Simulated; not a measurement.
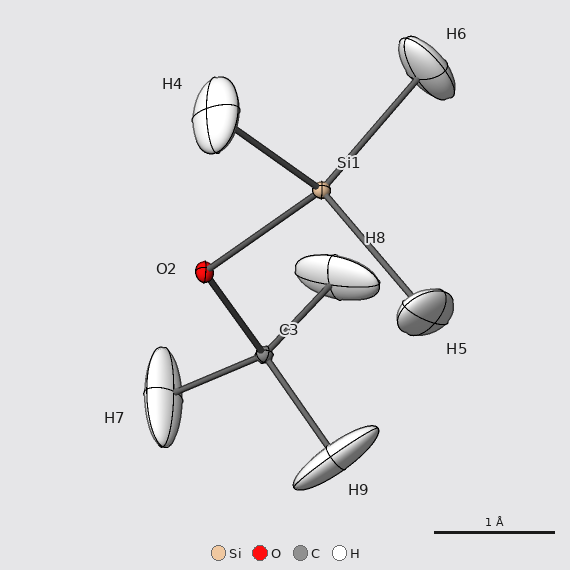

Displacement ellipsoids at the 50 % level, from the internal vibrations of the free molecule (harmonic, no overall translation or rotation; no half-axis is drawn under 0.075 Å). Vibrations computed with RKS PBE0-D4/def2-TZVP. Temperature: 100 K.

Question: Which atom moves most?

Answer: H7, with U_eq = 0.0400 Å².

Question: Does H7 move more along its bond or across it?

Answer: Across it: the root-mean-square amplitude is 0.084 Å along the bond and up to 0.314 Å across, since bending and torsion are softer than stretching.

List U_eq and the three principal root-mean-square amplitudes for each kind of atom.

```csv
atom,U_eq (Å²),rms amplitudes (Å)
Si1,0.00037,"0.014, 0.017, 0.025"
O2,0.0023,"0.026, 0.046, 0.064"
C3,0.0015,"0.026, 0.039, 0.048"
H4,0.0286,"0.087, 0.148, 0.238"
"H5, H6",0.0274,"0.087, 0.155, 0.225"
H7,0.0400,"0.083, 0.121, 0.314"
"H8, H9",0.0346,"0.078, 0.136, 0.282"
```

Time and hardware: the PBE0-D4/def2-TZVP vibrational analysis behind this (9 atoms in its input) took 28 s of wall time on 4 threads (processor not recorded). The program was a development build.
